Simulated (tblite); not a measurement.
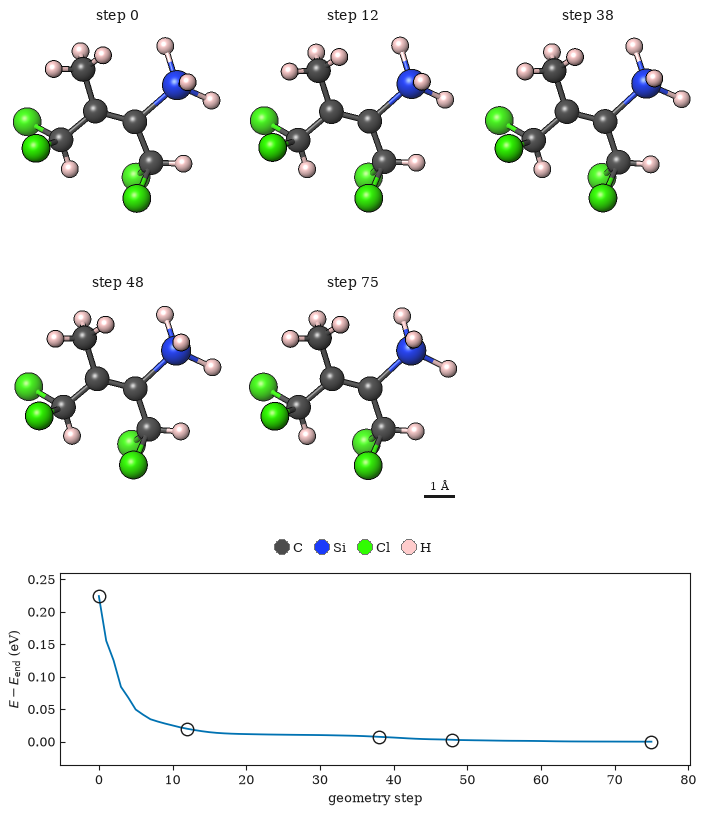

Frames of a relaxation of C$_{5}$H$_{8}$Cl$_{4}$Si, marked on the history of the run. Style: ball-and-stick. Shown at a tilt.

Method: GFN2-xTB geometry optimisation, gas phase in tblite 0.8.0. 

> What happens along the run?

The atom that moves furthest after the best rigid fit is an H atom (0.45 Å). Largest moves by element: H 0.45 Å, Cl 0.16 Å, C 0.10 Å, Si 0.07 Å. Some distances before and after: C–C 1.389 → 1.340 Å, C–C 1.522 → 1.488 Å, H–Si 1.490 → 1.463 Å, C–H 1.111 → 1.087 Å. Among the angles between lasting bonds that change: Si–C–C 110.0° → 115.5°, H–C–H 104.7° → 109.1°, C–C–C 127.2° → 123.3°. The energy falls by 0.224 eV in 75 geometry steps. From step 0 to 12: a Cl atom moves most (0.10 Å), energy −0.204 eV. From step 12 to 38: an H atom moves most (0.14 Å), energy −0.012 eV. From step 38 to 48: an H atom moves most (0.14 Å), energy −0.005 eV. From step 48 to 75: an H atom moves most (0.14 Å), energy −0.003 eV.

```tsv
step	E − E(0), eV
0	0.0000
1	-0.0689
2	-0.0991
3	-0.1398
4	-0.1565
5	-0.1748
6	-0.1827
7	-0.1898
8	-0.1933
9	-0.1965
10	-0.1993
13	-0.2064
17	-0.2115
20	-0.2126
24	-0.2134
27	-0.2138
31	-0.2143
34	-0.2151
37	-0.2163
41	-0.2186
44	-0.2202
48	-0.2214
51	-0.2222
54	-0.2227
58	-0.2231
61	-0.2235
65	-0.2240
68	-0.2241
72	-0.2242
75	-0.2243
```

The GFN2-xTB geometry optimisation behind this (18 atoms in its input) took 1.9 s on one thread of Arm Neoverse N1, with a peak memory of 0.18 GiB. The host was shared, so the time is rough.
